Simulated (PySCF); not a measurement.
Single-point calculation of GaS (charge +1) (part 2 of 2)

The same run, continued: GaS, charge +1, multiplicity 3; UHF/pcseg-1, mp2 (PySCF 2.14.0). The run did not end well.

Geometry of the input (Å):
```
Ga 0.0000  0.0000  0.0000
S  0.0000  0.0000  2.4050
```

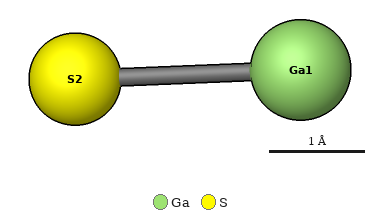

*The input geometry (ball-and-stick view, seen at a tilt; atoms are numbered from 1 in the order of the input). Sticks mark near contacts.*

### Log, continued
```
WARN: beta-E1y LUMO -0.584804338434203 < system HOMO -0.584804338434203

cycle= 27 E= -2320.21205679088  delta_E= -3.03e-07  |g|= 0.0224  |ddm|= 0.00221
alpha HOMO (A1) = -0.626019067428945  LUMO (E1x) = -0.183251854465507
beta  HOMO (E1x) = -0.584689735696109  LUMO (E1x) = -0.584689735696109

WARN: HOMO -0.584689735696109 >= LUMO -0.584689735696109

WARN: beta-E1x HOMO -0.584689735696109 > system LUMO -0.584689735696109

WARN: beta-E1y LUMO -0.584689735696109 < system HOMO -0.584689735696109

cycle= 28 E= -2320.2120541994  delta_E= 2.59e-06  |g|= 0.0224  |ddm|= 0.00485
alpha HOMO (A1) = -0.625820794361631  LUMO (E1x) = -0.183004692878122
beta  HOMO (E1x) = -0.585154329068528  LUMO (E1x) = -0.585154329068528

WARN: HOMO -0.585154329068528 >= LUMO -0.585154329068528

WARN: beta-E1x HOMO -0.585154329068528 > system LUMO -0.585154329068528

WARN: beta-E1y LUMO -0.585154329068528 < system HOMO -0.585154329068528

cycle= 29 E= -2320.21206177908  delta_E= -7.58e-06  |g|= 0.0224  |ddm|= 0.00706
alpha HOMO (A1) = -0.625928770899446  LUMO (E1x) = -0.183108776827341
beta  HOMO (E1x) = -0.584664023843884  LUMO (E1x) = -0.584664023843884

WARN: HOMO -0.584664023843884 >= LUMO -0.584664023843884

WARN: beta-E1x HOMO -0.584664023843884 > system LUMO -0.584664023843884

WARN: beta-E1y LUMO -0.584664023843884 < system HOMO -0.584664023843884

cycle= 30 E= -2320.2120584795  delta_E= 3.3e-06  |g|= 0.0223  |ddm|= 0.00608
alpha HOMO (A1) = -0.62601897100901  LUMO (E1x) = -0.183559864665393
beta  HOMO (E1x) = -0.584564470656173  LUMO (E1x) = -0.584564470656173

WARN: HOMO -0.584564470656173 >= LUMO -0.584564470656173

WARN: beta-E1x HOMO -0.584564470656173 > system LUMO -0.584564470656173

WARN: beta-E1y LUMO -0.584564470656173 < system HOMO -0.584564470656173

cycle= 31 E= -2320.21204242498  delta_E= 1.61e-05  |g|= 0.0225  |ddm|= 0.00697
alpha HOMO (A1) = -0.625884396240313  LUMO (E1x) = -0.183039860450618
beta  HOMO (E1x) = -0.584526915753495  LUMO (E1x) = -0.584526915753495

WARN: HOMO -0.584526915753495 >= LUMO -0.584526915753495

WARN: beta-E1x HOMO -0.584526915753495 > system LUMO -0.584526915753495

WARN: beta-E1y LUMO -0.584526915753495 < system HOMO -0.584526915753495

cycle= 32 E= -2320.21205449583  delta_E= -1.21e-05  |g|= 0.0224  |ddm|= 0.00732
alpha HOMO (A1) = -0.625984175890227  LUMO (E1x) = -0.183087046448664
beta  HOMO (E1x) = -0.584450335851241  LUMO (E1x) = -0.584450335851241

WARN: HOMO -0.584450335851241 >= LUMO -0.584450335851241

WARN: beta-E1x HOMO -0.584450335851241 > system LUMO -0.584450335851241

WARN: beta-E1y LUMO -0.584450335851241 < system HOMO -0.584450335851241

cycle= 33 E= -2320.21205192631  delta_E= 2.57e-06  |g|= 0.0224  |ddm|= 0.00121
alpha HOMO (A1) = -0.625642741955631  LUMO (E1x) = -0.182895201236227
beta  HOMO (E1x) = -0.584761669343962  LUMO (E1x) = -0.584761669343962

WARN: HOMO -0.584761669343962 >= LUMO -0.584761669343962

WARN: beta-E1x HOMO -0.584761669343962 > system LUMO -0.584761669343962

WARN: beta-E1y LUMO -0.584761669343962 < system HOMO -0.584761669343962

cycle= 34 E= -2320.21205940108  delta_E= -7.47e-06  |g|= 0.0224  |ddm|= 0.0053
alpha HOMO (A1) = -0.625609084633206  LUMO (E1x) = -0.183148253377957
beta  HOMO (E1x) = -0.584703894058409  LUMO (E1x) = -0.584703894058409

WARN: HOMO -0.584703894058409 >= LUMO -0.584703894058409

WARN: beta-E1x HOMO -0.584703894058409 > system LUMO -0.584703894058409

WARN: beta-E1y LUMO -0.584703894058409 < system HOMO -0.584703894058409

cycle= 35 E= -2320.21205548497  delta_E= 3.92e-06  |g|= 0.0224  |ddm|= 0.0034
alpha HOMO (A1) = -0.625648902753502  LUMO (E1x) = -0.18317292183407
beta  HOMO (E1x) = -0.584648956820302  LUMO (E1x) = -0.584648956820302

WARN: HOMO -0.584648956820302 >= LUMO -0.584648956820302

WARN: beta-E1x HOMO -0.584648956820302 > system LUMO -0.584648956820302

WARN: beta-E1y LUMO -0.584648956820302 < system HOMO -0.584648956820302

cycle= 36 E= -2320.21205496271  delta_E= 5.22e-07  |g|= 0.0224  |ddm|= 0.000516
alpha HOMO (A1) = -0.625749799505571  LUMO (E1x) = -0.183116833845892
beta  HOMO (E1x) = -0.584687500467986  LUMO (E1x) = -0.584687500467986

WARN: HOMO -0.584687500467986 >= LUMO -0.584687500467986

WARN: beta-E1x HOMO -0.584687500467986 > system LUMO -0.584687500467986

WARN: beta-E1y LUMO -0.584687500467986 < system HOMO -0.584687500467986

cycle= 37 E= -2320.21205949426  delta_E= -4.53e-06  |g|= 0.0224  |ddm|= 0.00292
alpha HOMO (A1) = -0.625695916082917  LUMO (E1x) = -0.182995088942868
beta  HOMO (E1x) = -0.584984783524015  LUMO (E1x) = -0.584984783524015

WARN: HOMO -0.584984783524015 >= LUMO -0.584984783524015

WARN: beta-E1x HOMO -0.584984783524015 > system LUMO -0.584984783524015

WARN: beta-E1y LUMO -0.584984783524015 < system HOMO -0.584984783524015

cycle= 38 E= -2320.21206209738  delta_E= -2.6e-06  |g|= 0.0224  |ddm|= 0.00312
alpha HOMO (A1) = -0.62607597063486  LUMO (E1x) = -0.18348188498029
beta  HOMO (E1x) = -0.585079083152188  LUMO (E1x) = -0.585079083152188

WARN: HOMO -0.585079083152188 >= LUMO -0.585079083152188

WARN: beta-E1x HOMO -0.585079083152188 > system LUMO -0.585079083152188

WARN: beta-E1y LUMO -0.585079083152188 < system HOMO -0.585079083152188

cycle= 39 E= -2320.2120455805  delta_E= 1.65e-05  |g|= 0.0225  |ddm|= 0.00713
alpha HOMO (A1) = -0.62565188401019  LUMO (E1x) = -0.183339939771468
beta  HOMO (E1x) = -0.58435474230163  LUMO (E1x) = -0.58435474230163

WARN: HOMO -0.58435474230163 >= LUMO -0.58435474230163

WARN: beta-E1x HOMO -0.58435474230163 > system LUMO -0.58435474230163

WARN: beta-E1y LUMO -0.58435474230163 < system HOMO -0.58435474230163

cycle= 40 E= -2320.21205841692  delta_E= -1.28e-05  |g|= 0.0223  |ddm|= 0.0128
alpha HOMO (A1) = -0.625650341198143  LUMO (E1x) = -0.183477648429944
beta  HOMO (E1x) = -0.584257134562755  LUMO (E1x) = -0.584257134562755

WARN: HOMO -0.584257134562755 >= LUMO -0.584257134562755

WARN: beta-E1x HOMO -0.584257134562755 > system LUMO -0.584257134562755

WARN: beta-E1y LUMO -0.584257134562755 < system HOMO -0.584257134562755

cycle= 41 E= -2320.21205738437  delta_E= 1.03e-06  |g|= 0.0223  |ddm|= 0.00278
alpha HOMO (A1) = -0.625804715203307  LUMO (E1x) = -0.183469286456657
beta  HOMO (E1x) = -0.584103383712644  LUMO (E1x) = -0.584103383712644

WARN: HOMO -0.584103383712644 >= LUMO -0.584103383712644

WARN: beta-E1x HOMO -0.584103383712644 > system LUMO -0.584103383712644

WARN: beta-E1y LUMO -0.584103383712644 < system HOMO -0.584103383712644

cycle= 42 E= -2320.21205392386  delta_E= 3.46e-06  |g|= 0.0223  |ddm|= 0.00217
alpha HOMO (A1) = -0.625638243172595  LUMO (E1x) = -0.183368164060107
beta  HOMO (E1x) = -0.584346767264455  LUMO (E1x) = -0.584346767264455

WARN: HOMO -0.584346767264455 >= LUMO -0.584346767264455

WARN: beta-E1x HOMO -0.584346767264455 > system LUMO -0.584346767264455

WARN: beta-E1y LUMO -0.584346767264455 < system HOMO -0.584346767264455

cycle= 43 E= -2320.21205759678  delta_E= -3.67e-06  |g|= 0.0223  |ddm|= 0.00306
alpha HOMO (A1) = -0.625683249257992  LUMO (E1x) = -0.183170637117383
beta  HOMO (E1x) = -0.583799316858987  LUMO (E1x) = -0.583799316858987

WARN: HOMO -0.583799316858987 >= LUMO -0.583799316858987

WARN: beta-E1x HOMO -0.583799316858987 > system LUMO -0.583799316858987

WARN: beta-E1y LUMO -0.583799316858987 < system HOMO -0.583799316858987

cycle= 44 E= -2320.21206026242  delta_E= -2.67e-06  |g|= 0.0222  |ddm|= 0.00444
alpha HOMO (A1) = -0.62568727316319  LUMO (E1x) = -0.183092820760578
beta  HOMO (E1x) = -0.583876387474116  LUMO (E1x) = -0.583876387474116

WARN: HOMO -0.583876387474116 >= LUMO -0.583876387474116

WARN: beta-E1x HOMO -0.583876387474116 > system LUMO -0.583876387474116

WARN: beta-E1y LUMO -0.583876387474116 < system HOMO -0.583876387474116

cycle= 45 E= -2320.21206000768  delta_E= 2.55e-07  |g|= 0.0222  |ddm|= 0.00297
alpha HOMO (A1) = -0.625714131827813  LUMO (E1x) = -0.183088703152458
beta  HOMO (E1x) = -0.583928790383727  LUMO (E1x) = -0.583928790383727

WARN: HOMO -0.583928790383727 >= LUMO -0.583928790383727

WARN: beta-E1x HOMO -0.583928790383727 > system LUMO -0.583928790383727

WARN: beta-E1y LUMO -0.583928790383727 < system HOMO -0.583928790383727

cycle= 46 E= -2320.21206233851  delta_E= -2.33e-06  |g|= 0.0222  |ddm|= 0.00179
alpha HOMO (A1) = -0.625777560197198  LUMO (E1x) = -0.183086068750045
beta  HOMO (E1x) = -0.584113376131534  LUMO (E1x) = -0.584113376131534

WARN: HOMO -0.584113376131534 >= LUMO -0.584113376131534

WARN: beta-E1x HOMO -0.584113376131534 > system LUMO -0.584113376131534

WARN: beta-E1y LUMO -0.584113376131534 < system HOMO -0.584113376131534

cycle= 47 E= -2320.21206333694  delta_E= -9.98e-07  |g|= 0.0222  |ddm|= 0.00243
alpha HOMO (A1) = -0.62611311896002  LUMO (E1x) = -0.183322998402283
beta  HOMO (E1x) = -0.584603618473554  LUMO (E1x) = -0.584603618473554

WARN: HOMO -0.584603618473554 >= LUMO -0.584603618473554

WARN: beta-E1x HOMO -0.584603618473554 > system LUMO -0.584603618473554

WARN: beta-E1y LUMO -0.584603618473554 < system HOMO -0.584603618473554

cycle= 48 E= -2320.21205400594  delta_E= 9.33e-06  |g|= 0.0224  |ddm|= 0.00576
alpha HOMO (A1) = -0.62574015555045  LUMO (E1x) = -0.183143658587893
beta  HOMO (E1x) = -0.584022546686375  LUMO (E1x) = -0.584022546686375

WARN: HOMO -0.584022546686375 >= LUMO -0.584022546686375

WARN: beta-E1x HOMO -0.584022546686375 > system LUMO -0.584022546686375

WARN: beta-E1y LUMO -0.584022546686375 < system HOMO -0.584022546686375

cycle= 49 E= -2320.21206365406  delta_E= -9.65e-06  |g|= 0.0222  |ddm|= 0.00628
alpha HOMO (A1) = -0.625584448261558  LUMO (E1x) = -0.183313457014245
beta  HOMO (E1x) = -0.584064206981686  LUMO (E1x) = -0.584064206981686

WARN: HOMO -0.584064206981686 >= LUMO -0.584064206981686

WARN: beta-E1x HOMO -0.584064206981686 > system LUMO -0.584064206981686

WARN: beta-E1y LUMO -0.584064206981686 < system HOMO -0.584064206981686

cycle= 50 E= -2320.21206733263  delta_E= -3.68e-06  |g|= 0.0222  |ddm|= 0.00392
SCF not converged.
SCF energy = -2320.21206733263 after 50 cycles  <S^2> = 2.064054  2S+1 = 3.042403

******** <class 'pyscf.mp.ump2.UMP2'> ********
nocc = (np.int64(24), np.int64(22)), nmo = (45, 45)
Init E(MP2) = -0.14240801795737
cycle = 1  E_corr(MP2) = -0.142166799905406  dE = 0.000241218052  norm(t2) = 0.00466482
cycle = 2  E_corr(MP2) = -0.142197246243714  dE = -3.04463383e-05  norm(t2) = 0.000209653
cycle = 3  E_corr(MP2) = -0.142196834160491  dE = 4.12083223e-07  norm(t2) = 1.25916e-05
cycle = 4  E_corr(MP2) = -0.142196882479771  dE = -4.83192798e-08  norm(t2) = 7.48328e-07
```

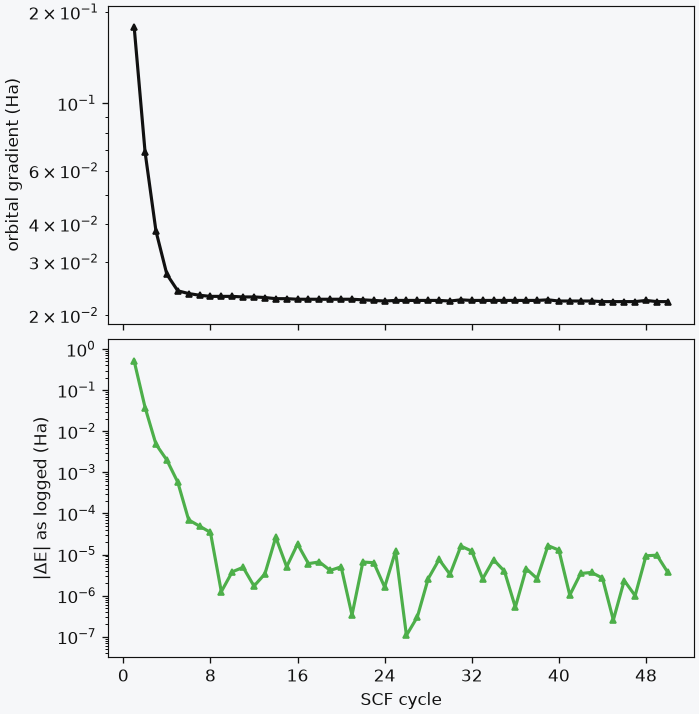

*Convergence of the self-consistent field: orbital gradient and size of the energy change against the SCF cycle.*

The residual stalls near 0.02 and no longer falls.

```
E(UMP2) = -2320.35426421511  E_corr = -0.142196882479771
E(SCS-UMP2) = -2320.35275203469  E_corr = -0.140684702065999
E_corr(same-spin) = -0.0345594887419921
E_corr(oppo-spin) = -0.107637393737779

WARN: System has nonzero charge 1; the dipole moment is origin-dependent.
Location of origin: [0. 0. 0.]

Dipole moment(X, Y, Z, Debye):  0.00000,  0.00000,  1.62588
orbital energies (hartree): [array([-0.6417, -0.6417, -0.6256, -0.1833, -0.1833, -0.1083]), array([-1.0284, -0.6742, -0.5841, -0.5841, -0.2617, -0.1696])]
```

### What the run reported

- outcome: not converged
- SCF energy: −2320.212067 hartree
- ⟨S²⟩: 2.064
- hardware: 1 CPU thread, shared host
- wall time: 2.9 s

### Diagnosis

The run did not converge. Its last values aren't those of a finished run. The SCF reached its limit of 50 cycles, and the later steps ran on the unconverged orbitals.

Hardware used: one thread of Arm Neoverse N1. The machine was shared with other jobs.
